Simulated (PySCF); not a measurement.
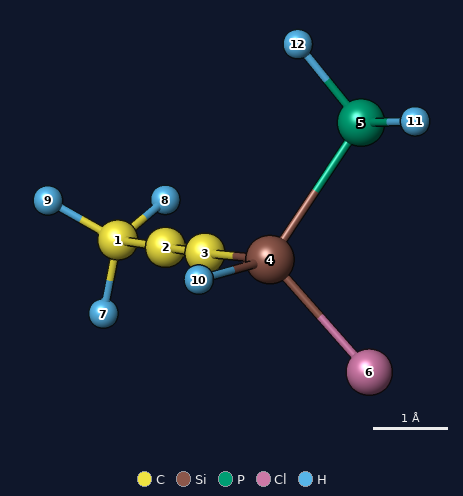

**Figure 1.** The structure as given in the input (ball-and-stick view, seen at a tilt; atoms are numbered from 1 in the order of the input). Bond lengths as drawn: Cl–Si 2.03 Å, C–C 1.21 to 1.44 Å, C–H 1.09 Å, C–Si 1.84 Å, H–P 1.38 Å, H–Si 1.47 Å and P–Si 2.23 Å.

NMR shielding calculation, with input and output: C3H6ClPSi

C3H6ClPSi, SMILES CC#C[Si@H](P)Cl, computed with GIAO CAM-B3LYP/pcSseg-1 NMR shielding, non-relativistic, gas phase (PySCF 2.14.0).

The geometry comes from this level: GFN2-xTB, coordinate held. Figures and captions count atoms from 1; the log counts them from 0 in places.

Input:
```
{"job": {"kind": "nmr", "xc": "CAM-B3LYP", "basis": "pcSseg-1", "every": 1, "pop": false}, "charge": 0, "multiplicity": 1}
C     -2.622017    -1.101795    -0.117867
C     -1.215300    -0.786969    -0.059626
C     -0.040352    -0.522201    -0.002687
Si     1.742225    -0.059783     0.035653
P      1.730936     2.161920    -0.085493
Cl     2.656038    -0.672899    -1.668802
H     -2.769707    -2.074070    -0.586746
H     -3.143763    -0.343251    -0.700446
H     -3.038595    -1.124926     0.888580
H      2.402241    -0.729152     1.159854
H      3.032152     2.614459    -0.097342
H      1.286001     2.641125     1.125874
```

The first line tells a small driver script what to run in PySCF; the rest is the geometry in Å.

Command:
```bash
OMP_NUM_THREADS=1 python <driver script> task.json out
```

What the program printed:
```
coarse grid: 11856 points
cycle   1  E = -1208.7860849962  dE =  6.444e-01  |g| = 4.225e-01  |ddm| = 3.502e+00
cycle   2  E = -1208.8084452637  dE = -2.236e-02  |g| = 3.516e-01  |ddm| = 9.733e-01
cycle   3  E = -1208.8381323292  dE = -2.969e-02  |g| = 5.127e-02  |ddm| = 4.202e-01
cycle   4  E = -1208.8383173884  dE = -1.851e-04  |g| = 4.548e-02  |ddm| = 7.450e-02
cycle   5  E = -1208.8388181517  dE = -5.008e-04  |g| = 5.118e-03  |ddm| = 3.684e-02
cycle   6  E = -1208.8388256496  dE = -7.498e-06  |g| = 1.588e-03  |ddm| = 9.237e-03
final grid: 101456 points
cycle   7  E = -1208.8756787935  dE = -1.191e-05  |g| = 2.039e-03  |ddm| = 1.175e-02
cycle   8  E = -1208.8756788191  dE = -2.556e-08  |g| = 2.030e-03  |ddm| = 3.677e-03
cycle   9  E = -1208.8756797525  dE = -9.334e-07  |g| = 5.670e-04  |ddm| = 1.726e-03
cycle  10  E = -1208.8756798265  dE = -7.405e-08  |g| = 1.136e-04  |ddm| = 5.061e-04
cycle  11  E = -1208.8756798295  dE = -2.985e-09  |g| = 1.487e-05  |ddm| = 1.259e-04
cycle  12  E = -1208.8756798296  dE = -5.730e-11  |g| = 3.291e-06  |ddm| = 3.311e-05
```

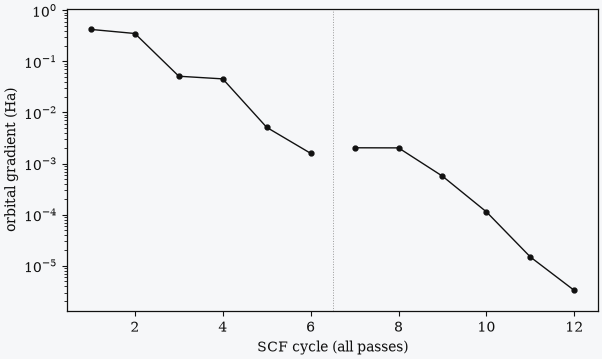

**Figure 2.** Convergence of the self-consistent field: orbital gradient against the SCF cycle. The dotted line marks the change from a coarse to the final integration grid. The first 6 cycles use a coarse grid, the final grid takes over at cycle 7, and the field converges after 12 cycles in all.

```
converged SCF energy = -1208.8756798296

GIAO shielding tensors (ppm)
atom      isotropic    diamagn.    paramagn.     s11        s22        s33       span
  0 C      180.485     250.516     -70.031    172.437    172.906    196.112     23.675
  1 C       66.854     273.896    -207.042    -28.479    -25.120    254.162    282.641
  2 C       99.846     260.126    -160.280     10.766     14.953    273.819    263.053
  3 Si     366.628     879.448    -512.820    328.355    362.390    409.138     80.784
  4 P      549.167     968.768    -419.601    478.901    574.825    593.773    114.872
  5 Cl     954.998    1148.611    -193.612    907.217    959.799    997.979     90.762
  6 H       29.705      26.753       2.951     24.632     28.021     36.461     11.829
  7 H       29.693      28.974       0.719     24.542     28.327     36.211     11.669
  8 H       29.784      28.080       1.704     24.756     28.031     36.564     11.808
  9 H       25.995      28.419      -2.425     22.849     23.518     31.617      8.768
 10 H       29.879      29.406       0.473     24.443     27.264     37.928     13.485
 11 H       29.871      31.358      -1.487     24.545     27.064     38.004     13.460
```

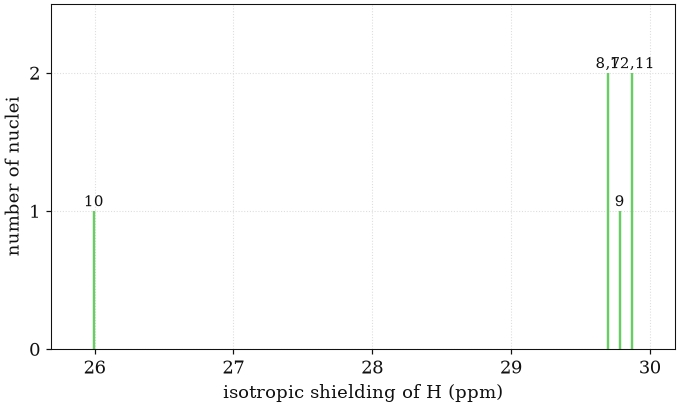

**Figure 3.** Isotropic shieldings of the hydrogen nuclei in this fixed geometry, labelled by atom number; shielding grows to the right, so chemical shift grows to the left. The least shielded is H10 (26.0 ppm), the most shielded H11 (29.9 ppm).

Key numbers:

| quantity | value |
| --- | --- |
| outcome | converged |
| total energy | −1208.875680 hartree |
| HOMO | −8.28 eV |
| LUMO | 0.49 eV |
| dipole moment | 2.60 D |
| isotropic shielding, C | 66.9 to 180.5 ppm |
| isotropic shielding, Si | 366.6 ppm |
| isotropic shielding, P | 549.2 ppm |
| isotropic shielding, Cl | 955.0 ppm |
| isotropic shielding, H | 26.0 to 29.9 ppm |
| hardware | 1 CPU thread, shared host |
| wall time | 44 s |
| peak memory | 0.8 GiB |

Hardware used: one thread of AMD EPYC. The machine was shared with other jobs.
